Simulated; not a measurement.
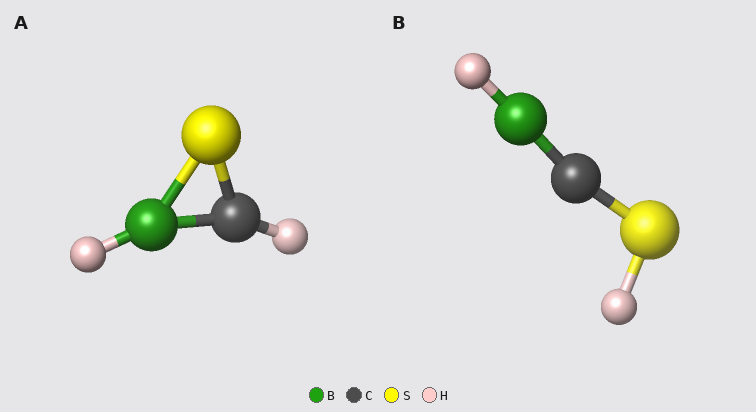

2 stationary structures of one formula. State: charge +1, singlet. Geometries: PBE0-D4/def2-TZVP. Electronic energies: RHF-CCSD(T) (frozen core)/def2-TZVPP, without zero-point energy. No frequency run is at hand to confirm each as a minimum.

**Which is lowest in energy, and by how much?**

A is lowest (Cs); B lies 44.7 kcal/mol above it.

Give E(B) − E(A) in kcal/mol at these levels too: r2SCAN-D4/def2-TZVPP; PBE0-D4/def2-TZVPP; RHF-CCSD(T) (frozen core)/def2-TZVPP; PBE-D4/def2-TZVPP; ωB97M-V/def2-TZVPP; B3LYP-D4/def2-TZVPP.

| level | E(B) − E(A) (kcal/mol) |
| --- | --- |
| r2SCAN-D4/def2-TZVPP | +44.6 |
| PBE0-D4/def2-TZVPP | +46.0 |
| RHF-CCSD(T) (frozen core)/def2-TZVPP | +44.7 |
| PBE-D4/def2-TZVPP | +43.1 |
| ωB97M-V/def2-TZVPP | +45.1 |
| B3LYP-D4/def2-TZVPP | +40.7 |

Timing: 12 timed runs behind this (inputs of 5 atoms) needed 1.5 to 12 s of wall time each (median 2.7 s), on 2 threads of Arm Neoverse N1. The hosts were shared, so the times are rough. The program was a development build.
